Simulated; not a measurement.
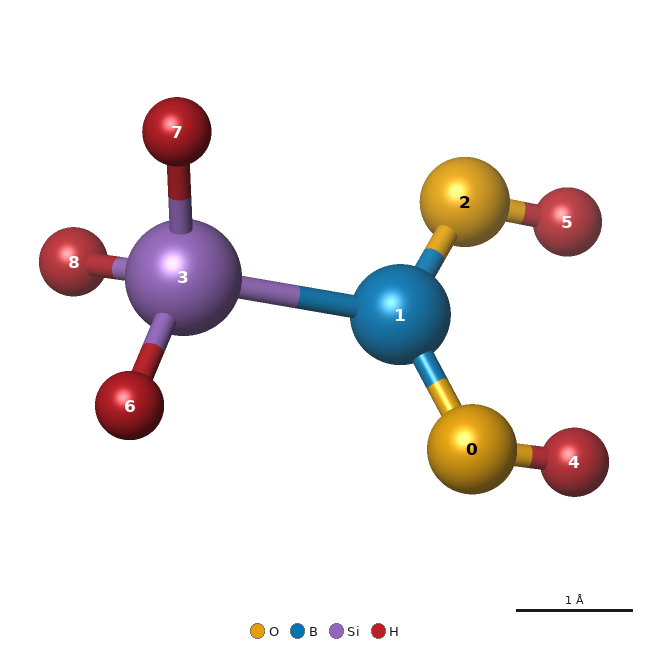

The structure as it stands in the input. Atoms are numbered from 0, in the order of the input.

Input:

```yaml
crystal:
  periodic: [false, false, false]
  atoms:
    - {symbol: O, position_ang: [-0.060762, 0.987852, -1.413701]}
    - {symbol: B, position_ang: [0.320505, 0.432339, -0.228754]}
    - {symbol: O, position_ang: [1.402884, 0.840873, 0.493156]}
    - {symbol: Si, position_ang: [-0.782513, -1.098213, 0.529006]}
    - {symbol: H, position_ang: [0.487672, 1.711730, -1.733306]}
    - {symbol: H, position_ang: [1.909793, 1.568925, 0.119633]}
    - {symbol: H, position_ang: [-1.893573, -1.482994, -0.381910]}
    - {symbol: H, position_ang: [0.073748, -2.295681, 0.756083]}
    - {symbol: H, position_ang: [-1.369155, -0.711231, 1.842693]}
basis:
  gaussian: {orbitals: "6-31G*"}
hamiltonian: {xc: {name: BLYP}, dispersion: d4}
md: {timestep: 2 fs, n_steps: 30, ensemble: nvt_langevin, temperature: 1500, initial_velocities: maxwell_boltzmann, friction: 0.01, seed: 960}
```

Command:

```sh
dft run in.yaml --threads 2 --pin off --events-out ev --progress --plain --max-ram 4352MiB
```

Output (its end):

```
mean field -12728.77230333 eV, -467.7737542757 hartree, gradient 1.3e-5 eV, S^2 0.000000; 1 other end points of the search recorded, 0 dependent functions left out
the calculation of the forces begins
reference -12728.77260920 eV, -467.7737655162 hartree; 20, 20 occupied and 54, 54 virtual orbitals, 845 factors
md step    30: t =    60.00 fs  T =  1092.5 K  F+E_penalty+E_count = -12729.09391999 eV  E_kin = 1.270930 eV  (27 SCF iters, 9 dispersion substeps)
Total energy: -12729.09422586 eV, -467.7855847102 hartree
Atom 0 at    -0.064747     0.881359    -1.279198 Å, force     0.706293     0.220739    -0.791039 eV/Å
Atom 1 at     0.320337     0.421255    -0.037865 Å, force     3.182052     2.839406     0.881904 eV/Å
Atom 2 at     1.550655     0.915620     0.692071 Å, force    -1.815540    -0.795023    -1.179866 eV/Å
Atom 3 at    -0.863952    -0.842297     0.906379 Å, force    -0.615592    -0.087364    -1.300367 eV/Å
Atom 4 at     0.592002     1.391545    -1.863163 Å, force    -0.725327    -0.669699     1.177583 eV/Å
Atom 5 at     2.148391     1.623473     0.310362 Å, force    -0.858398    -0.688374    -0.180156 eV/Å
Atom 6 at    -2.273303    -0.516571     0.373940 Å, force     0.421222    -0.173098     0.688796 eV/Å
Atom 7 at    -0.491104    -2.036672     0.057673 Å, force    -0.133406    -0.397526     0.625425 eV/Å
Atom 8 at    -0.665359    -0.909531     2.376854 Å, force    -0.161305    -0.249062     0.077721 eV/Å
Dipole moment:     0.338113     0.366483    -0.292681 e Å
```

The calculation finished and met its thresholds.

Run time: the run behind this (9 atoms in its input) took 33 s of wall time on 2 threads of Arm Neoverse V2. The host was shared with other jobs. The program was a development build.
